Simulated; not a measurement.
```yaml
atoms:
  - { symbol: C, position_ang: [0.5079, -3.1421, -0.8686] }
  - { symbol: C, position_ang: [0.9162, -1.7932, -0.3878] }
  - { symbol: Cu, position_ang: [3.6199, -2.2078, -1.2624] }
  - { symbol: O, position_ang: [-0.0483, -1.0850, 0.1646] }
  - { symbol: O, position_ang: [2.0473, -1.3388, -0.4794] }
  - { symbol: H, position_ang: [1.1373, -3.8952, -0.3720] }
  - { symbol: H, position_ang: [-0.5526, -3.3411, -0.6787] }
  - { symbol: H, position_ang: [0.7263, -3.2099, -1.9446] }
  - { symbol: H, position_ang: [0.3304, -0.2324, 0.4369] }
  - { symbol: H, position_ang: [4.7961, -2.8957, -1.8656] }
```

Geometry: PBE0-D3(BJ)/def2-SVP.

Method: isolated molecule in a Gaussian basis; Kohn-Sham density functional theory, functional PBE0.

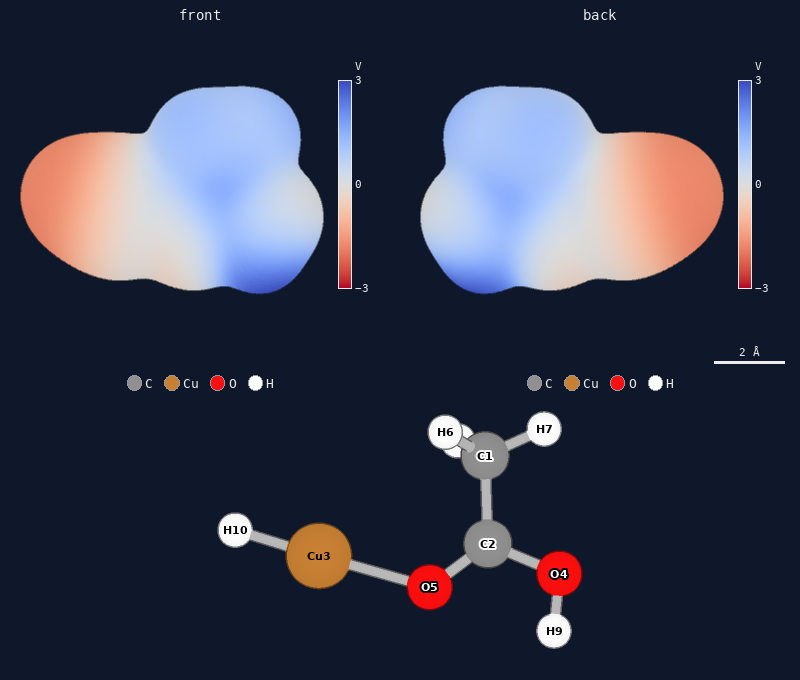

C$_{2}$H$_{5}$CuO$_{2}$ (SMILES C/C(O)=[O+]/[CuH-]). The molecular electrostatic potential painted on the density surface at 0.001 e/bohr³, seen from the front and from behind; the colour scale runs from red (negative) to blue (positive). The bare structure is drawn below in the same view.

**Which sites attract a positive test charge, and which a negative one?**

A positive charge is drawn to the negative regions and a negative charge to the positive ones. The most negative region (about −1.7 V) lies over H10, the most positive (about +2.9 V) over H9.

**How polar is the molecule by this calculation?**

Its dipole moment is 6.67 D.

The run behind this (10 atoms in its input) took 6 s (wall time) on 2 threads of Intel Xeon 6975P-C (Granite Rapids). The command was `dft run input.yaml --threads 2 --pin off --max-ram 4350MiB --events-out events.jsonl --progress --plain --runs-dir runs`. The host was shared, so the time is rough. The program was a development build.
